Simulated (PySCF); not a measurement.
# Geometry relaxation of C$_{2}$H$_{5}$F$_{2}$NSi

System: C$_{2}$H$_{5}$F$_{2}$NSi.
Method: PBE0-D3(BJ)/def2-SVP geometry optimisation, gas phase (PySCF 2.14.0).

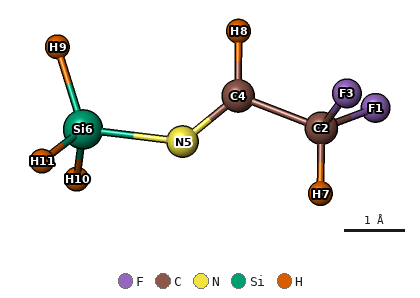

*The structure as given in the input (ball-and-stick view, seen at a tilt; atoms are numbered from 1 in the order of the input).*

Bond lengths as drawn: C–C 1.55 Å, C–F 1.35 to 1.36 Å, C–H 1.09 to 1.10 Å, C–N 1.21 Å, H–Si 1.45 to 1.47 Å and N–Si 1.73 Å.

Input:
```
{"job": {"xc": "PBE0", "basis": "def2-SVP", "d3": "d3bj", "grid": 1, "shake": 0.01, "kind": "geom"}, "charge": 0, "multiplicity": 1}
F     -2.512220    -0.522650    -1.234060
C     -1.957640     0.091430    -0.167670
F     -2.720230    -0.257470     0.901310
C     -0.500450    -0.403750    -0.001720
N      0.415130     0.386620    -0.024340
Si     2.129240     0.238200     0.135500
H     -1.999090     1.184200    -0.292590
H     -0.448210    -1.486060     0.124480
H      2.636810    -1.123050     0.349470
H      2.594390     0.797100    -1.113470
H      2.400360     1.069590     1.307410
```

The first line tells a small driver script what to run in PySCF; the rest is the geometry in Å.

Run on 1 CPU thread, shared host.

Launch command:
```bash
OMP_NUM_THREADS=1 python <driver script> task.json out
```

What the program printed:
```
step   0  E = -622.31397218  max force = 0.081032
step   1  E = -622.32215605  max force = 0.012414
step   2  E = -622.32238283  max force = 0.003800
step   3  E = -622.32251534  max force = 0.009282
step   4  E = -622.32269839  max force = 0.003358
step   5  E = -622.32274606  max force = 0.000940
step   6  E = -622.32276205  max force = 0.000277
step   7  E = -622.32276340  max force = 0.000344
optimisation converged
```

Trajectory as extended XYZ (Å, eV, eV/Å), 8 frames, from step=0 to step=7:
```
11
Properties=species:S:1:pos:R:3:forces:R:3 step=0 energy=-16934.02572
F    -2.5122   -0.5226   -1.2341    0.1508   0.0625  -0.1519
C    -1.9576    0.0914   -0.1677    0.1104  -0.5003   0.2244
F    -2.7202   -0.2575    0.9013    0.4555   0.0601  -0.0297
C    -0.5004   -0.4037   -0.0017   -4.1668  -1.4500   0.0023
N     0.4151    0.3866   -0.0243    2.3533   2.4320  -0.0863
Si    2.1292    0.2382    0.1355   -0.3824   0.0391   0.2750
H    -1.9991    1.1842   -0.2926    0.0923   0.0664  -0.0675
H    -0.4482   -1.4861    0.1245    0.1390  -0.8150   0.0943
H     2.6368   -1.1231    0.3495    0.2199  -0.5505   0.0407
H     2.5944    0.7971   -1.1135    0.6209   0.3364  -0.6654
H     2.4004    1.0696    1.3074    0.4071   0.3194   0.3642
11
Properties=species:S:1:pos:R:3:forces:R:3 step=1 energy=-16934.24842
F    -2.5843   -0.6059   -1.1482    0.0062   0.0202   0.0471
C    -2.0022    0.0336   -0.1117    0.1141   0.0903  -0.0152
F    -2.6244   -0.3557    1.0214   -0.0772  -0.0168   0.0029
C    -0.5538   -0.3766   -0.0210    0.6111   0.1768   0.0208
N     0.3790    0.4773   -0.0602   -0.6383  -0.1514  -0.0150
Si    2.1148    0.2980    0.0801    0.0384  -0.0825  -0.0254
H    -2.1038    1.1251   -0.2364   -0.0178  -0.0333  -0.0202
H    -0.4165   -1.4758    0.1017    0.0077   0.0479  -0.0135
H     2.5604   -1.1195    0.2786    0.0032  -0.0247  -0.0053
H     2.7250    0.8483   -1.1643   -0.0361  -0.0222   0.0030
H     2.5440    1.1250    1.2417   -0.0112  -0.0043   0.0209
11
Properties=species:S:1:pos:R:3:forces:R:3 step=2 energy=-16934.25459
F    -2.5545   -0.6038   -1.1508   -0.0365  -0.0203  -0.0559
C    -1.9842    0.0375   -0.1101   -0.0632  -0.1670   0.0536
F    -2.6404   -0.3350    1.0102   -0.0515   0.0132   0.0355
C    -0.5427   -0.3890    0.0060   -0.0010   0.1954  -0.0330
N     0.3614    0.4852   -0.0403   -0.0040   0.0287  -0.0204
Si    2.0984    0.2973    0.0735    0.1123  -0.0534   0.0228
H    -2.0742    1.1273   -0.2504    0.0420  -0.0069   0.0110
H    -0.3956   -1.4850    0.1323    0.0113   0.0311  -0.0067
H     2.5406   -1.1265    0.2425   -0.0127  -0.0042  -0.0043
H     2.6846    0.8613   -1.1746   -0.0038  -0.0096  -0.0049
H     2.5448    1.1045    1.2434    0.0073  -0.0070   0.0025
11
Properties=species:S:1:pos:R:3:forces:R:3 step=3 energy=-16934.25819
F    -2.5231   -0.6420   -1.1463    0.0482  -0.0411  -0.0521
C    -1.9920    0.0312   -0.1047   -0.1008   0.0725   0.0575
F    -2.6532   -0.3591    1.0084    0.1075   0.0257  -0.0205
C    -0.5311   -0.3236    0.0228   -0.2887  -0.4773   0.0186
N     0.3669    0.5480   -0.0279    0.1459   0.4415  -0.0646
Si    2.0983    0.2861    0.0670    0.1166   0.0056   0.0515
H    -2.1286    1.1130   -0.2591    0.0021   0.0556   0.0267
H    -0.3529   -1.4129    0.1502   -0.0357  -0.0949   0.0116
H     2.4769   -1.1598    0.2104   -0.0428   0.0159   0.0002
H     2.6871    0.8374   -1.1840    0.0276   0.0060  -0.0096
H     2.5897    1.0558    1.2450    0.0200  -0.0095  -0.0192
11
Properties=species:S:1:pos:R:3:forces:R:3 step=4 energy=-16934.26318
F    -2.5387   -0.6287   -1.1426   -0.0076   0.0012   0.0040
C    -1.9921    0.0328   -0.1004    0.0008   0.0150   0.0124
F    -2.6341   -0.3624    1.0210    0.0249   0.0048  -0.0282
C    -0.5336   -0.3372    0.0055   -0.0703  -0.1617   0.0185
N     0.3636    0.5417   -0.0458    0.0202   0.1727  -0.0059
Si    2.0983    0.2908    0.0678    0.0487  -0.0252  -0.0013
H    -2.1191    1.1190   -0.2396   -0.0106   0.0057   0.0029
H    -0.3616   -1.4299    0.1272   -0.0041  -0.0144   0.0068
H     2.4718   -1.1527    0.2348   -0.0169  -0.0006   0.0005
H     2.7022    0.8251   -1.1844    0.0113   0.0049  -0.0001
H     2.5816    1.0755    1.2385    0.0037  -0.0024  -0.0095
11
Properties=species:S:1:pos:R:3:forces:R:3 step=5 energy=-16934.26447
F    -2.5384   -0.6290   -1.1376   -0.0039   0.0088   0.0030
C    -1.9910    0.0339   -0.0964    0.0098  -0.0064   0.0005
F    -2.6277   -0.3649    1.0258   -0.0038  -0.0031   0.0047
C    -0.5311   -0.3321    0.0068   -0.0205  -0.0348  -0.0015
N     0.3607    0.5550   -0.0474    0.0029   0.0483  -0.0026
Si    2.0965    0.2898    0.0625    0.0119  -0.0224  -0.0027
H    -2.1230    1.1199   -0.2337   -0.0002  -0.0040  -0.0021
H    -0.3543   -1.4245    0.1292    0.0038   0.0112   0.0028
H     2.4474   -1.1589    0.2296   -0.0054  -0.0035  -0.0014
H     2.7077    0.8171   -1.1895    0.0013   0.0027   0.0028
H     2.5913    1.0676    1.2326    0.0042   0.0033  -0.0034
11
Properties=species:S:1:pos:R:3:forces:R:3 step=6 energy=-16934.26491
F    -2.5375   -0.6273   -1.1307   -0.0060   0.0047   0.0057
C    -1.9902    0.0357   -0.0894    0.0086  -0.0031  -0.0130
F    -2.6198   -0.3705    1.0341   -0.0051  -0.0030   0.0038
C    -0.5279   -0.3214    0.0065   -0.0031   0.0135   0.0028
N     0.3589    0.5719   -0.0511    0.0067  -0.0142   0.0058
Si    2.0939    0.2858    0.0562   -0.0067  -0.0056  -0.0062
H    -2.1296    1.1211   -0.2238    0.0000  -0.0020   0.0035
H    -0.3436   -1.4125    0.1285    0.0032   0.0081   0.0014
H     2.4181   -1.1688    0.2251    0.0003  -0.0015  -0.0018
H     2.7120    0.8020   -1.1970    0.0006   0.0015  -0.0001
H     2.6038    1.0580    1.2235    0.0015   0.0015  -0.0020
11
Properties=species:S:1:pos:R:3:forces:R:3 step=7 energy=-16934.26494
F    -2.5383   -0.6245   -1.1280    0.0011   0.0043   0.0035
C    -1.9903    0.0377   -0.0865    0.0016  -0.0004  -0.0046
F    -2.6196   -0.3698    1.0367   -0.0038  -0.0018   0.0059
C    -0.5280   -0.3188    0.0091    0.0043   0.0145  -0.0042
N     0.3594    0.5740   -0.0498    0.0004  -0.0177   0.0006
Si    2.0941    0.2830    0.0524   -0.0065   0.0005  -0.0008
H    -2.1304    1.1231   -0.2198    0.0011   0.0002   0.0028
H    -0.3431   -1.4097    0.1313    0.0005   0.0023   0.0014
H     2.4137   -1.1729    0.2198    0.0011  -0.0013  -0.0022
H     2.7109    0.7984   -1.2018   -0.0014  -0.0004  -0.0012
H     2.6097    1.0534    1.2184    0.0016  -0.0002  -0.0012
```

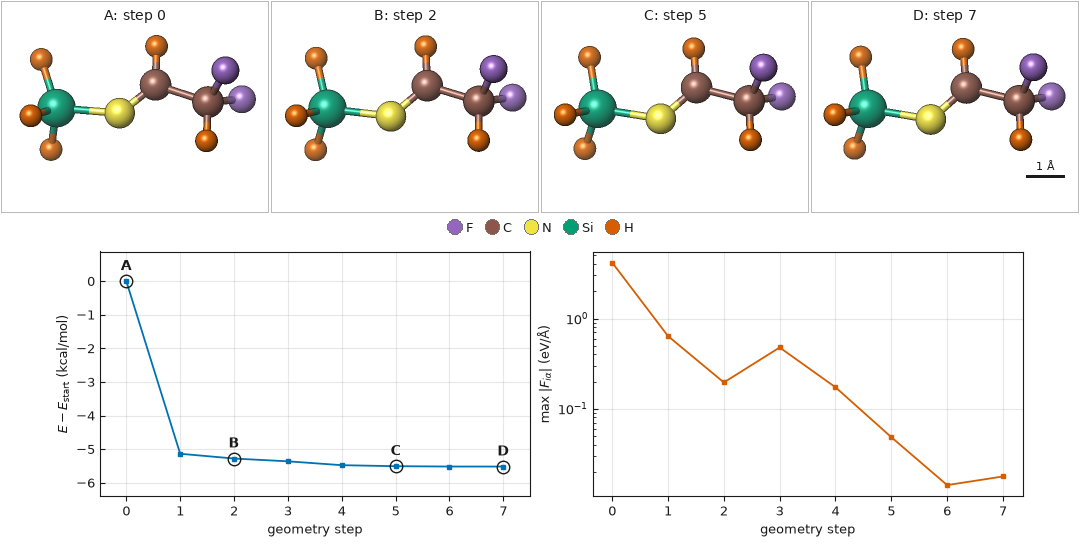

*Frames of the relaxation (ball-and-stick view, seen at a tilt) above the curves, on which the letters mark them (steps are counted from 0).*

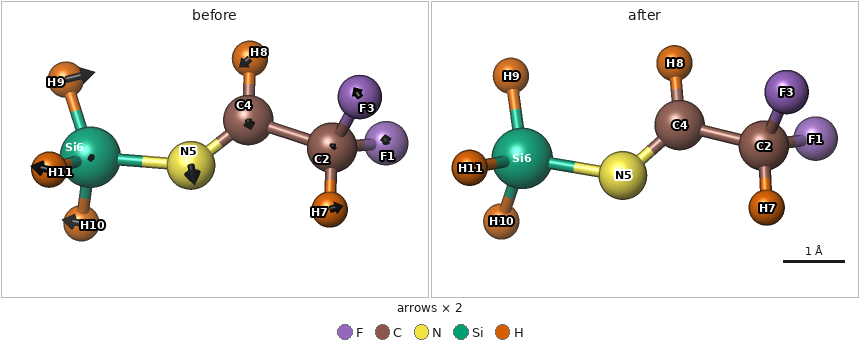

*Before (left) and after (right) the relaxation, at one scale (ball-and-stick view, seen at a tilt). The black arrows give the displacements, magnified 2 times.*

The energy falls by 5.52 kcal/mol in 7 geometry steps. Largest force component: 4.2 eV/Å at the start, 0.018 eV/Å at the end. The largest move after the best rigid fit is that of H9, 0.26 Å. Largest moves by element: H 0.26 Å, N 0.19 Å, F 0.10 Å, C 0.10 Å, Si 0.04 Å. Among the contacts that change: C4–N5 1.210 → 1.260 Å, Si6–H10 1.445 → 1.490 Å, C2–C4 1.548 → 1.508 Å, N5–Si6 1.728 → 1.762 Å. Among the angles that change: C4–N5–Si6 133.9° → 125.0°, N5–Si6–H10 101.9° → 107.6°, H10–Si6–H11 114.4° → 109.7°. (Atoms are counted from 1 in the order of the input.)

Summary:

| quantity | value |
| --- | --- |
| outcome | converged |
| total energy | −622.322763 hartree |
| dipole moment | 1.37 D |
| point group | Cs |
| wall time | 38 s |
| peak memory | 0.46 GiB |

Hardware: one thread of Arm Neoverse V1. The machine was shared with other jobs.
